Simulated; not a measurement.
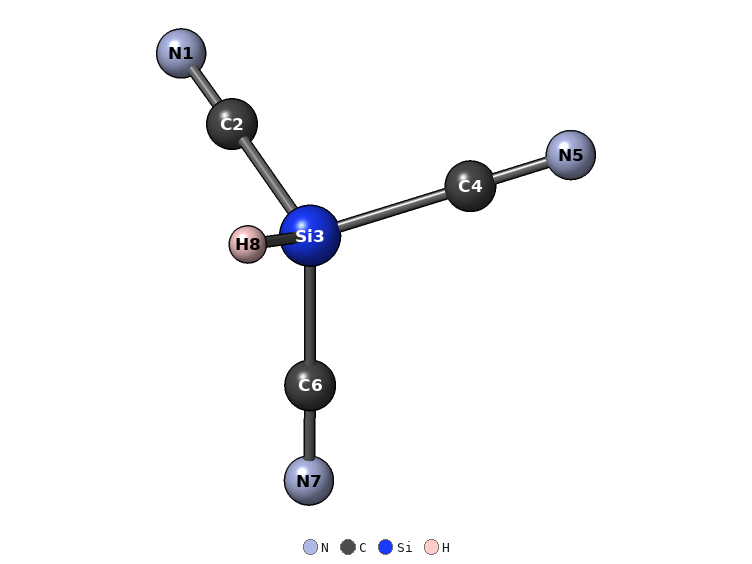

Harmonic vibrations computed with RKS PBE0-D4/def2-TZVP at a stationary point of the same level.

Minimum or transition state?

Answer. A minimum: no imaginary frequency, and the lowest mode lies at 93 cm⁻¹.

How many vibrational modes are there, and where do they lie?

Answer. 18 modes: 93, 93, 116, 257, 257, 260, 400, 400, 422, 572, 667, 667, 796, 796, 2316, 2346, 2346, 2348 cm⁻¹.

Run time: a run of the PBE0-D4/def2-TZVP vibrational analysis behind this (8 atoms in its input) took 2.1 min on 4 threads of Arm Neoverse V1. The host was shared, and the program was a development build.
